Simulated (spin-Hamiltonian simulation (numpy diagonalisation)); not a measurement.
# EPR of a nitrogen-centred radical at 9.6 and 130 GHz

Powder spectra of a nitrogen-centred radical, simulated with one spin Hamiltonian at two microwave frequencies and drawn against g in place of the field. Parameters: spin S = 1/2; g = 2.0076, 2.0052 and 2.0022 along x, y and z; A⊥(¹⁴N) = 23.2 MHz and A∥(¹⁴N) = 86.1 MHz; three neighbouring K atoms with an isotropic coupling of 16.7 MHz and a dipolar one of 0.460 MHz to ³⁹K. The lines are 3 mT wide (peak to peak).

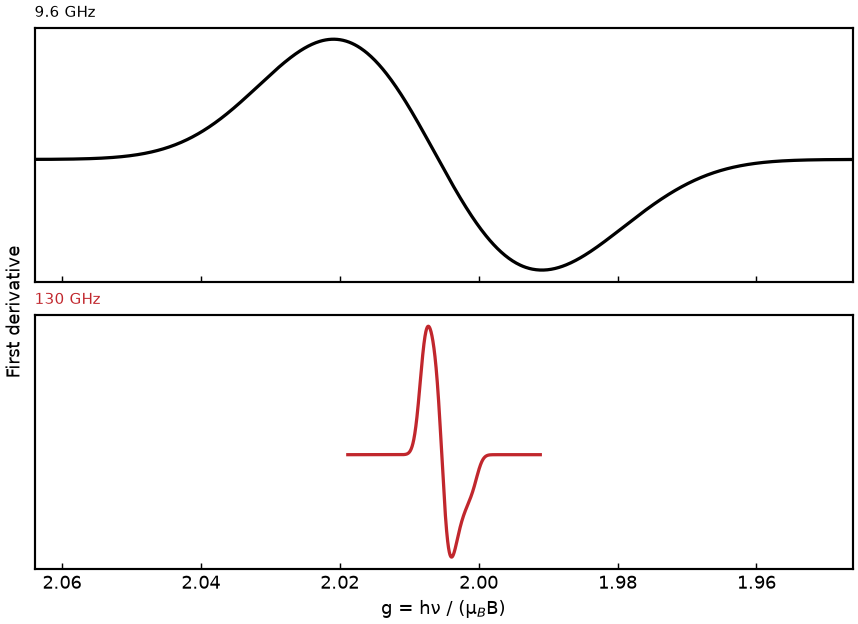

On this scale the two ends of the g tensor, 2.0076 and 2.0022, stay in place. In field they move apart in proportion to the frequency: 0.921 mT at 9.6 GHz and 12.5 mT at 130 GHz. The ³⁹K neighbours couple by only 0.60 mT a step, under the line width of 3 mT, so they broaden the lines without splitting them.
